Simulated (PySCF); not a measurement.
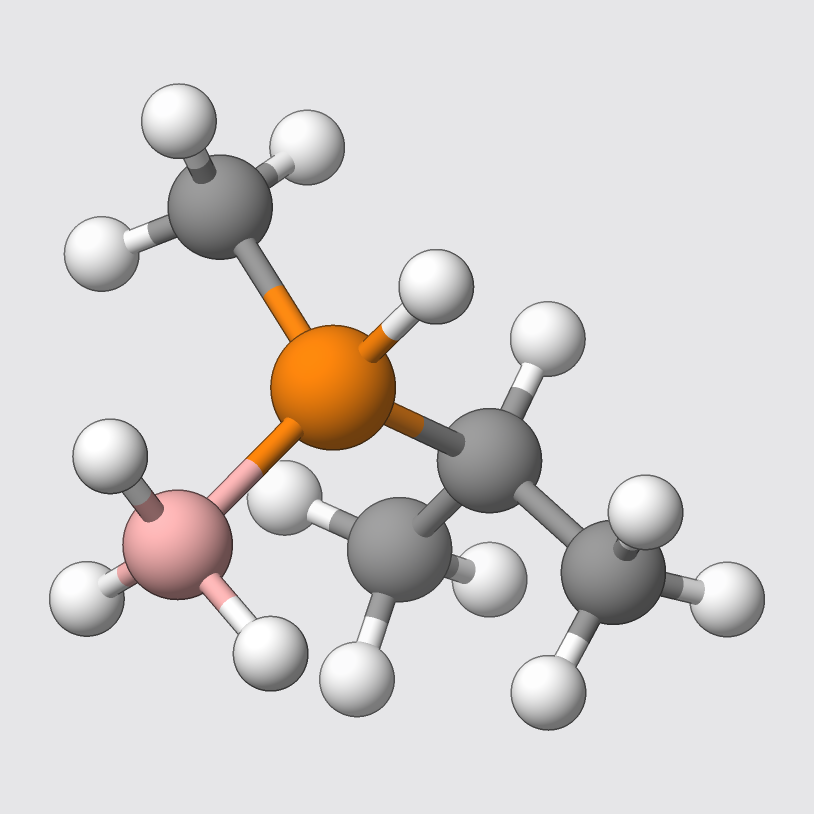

Rendered structure (ball-and-stick style). Every bond is drawn as one stick, whatever its order. Colours: boron pink, phosphorus orange, carbon grey, hydrogen white.

Geometry: a frame of a GFN2-xTB molecular-dynamics simulation, not a minimum.

Which formula does it have?

C4H14BP, 20 atoms: 4 carbon, 14 hydrogen, 1 boron and 1 phosphorus.

Describe its rings.

It has no ring.

Count the bonded pairs by element.

10 C–H, 3 B–H, 2 C–P, 2 C–C, 1 B–P, 1 P–H.

Write the SMILES.

[BH3-][P@H+](C)C(C)C

Name functional groups in it.

Among them: B–H bond.

Cost: the PBE0/pcSseg-1 NMR shielding run behind this (20 atoms in its input) took 73 s on one thread (processor not recorded).
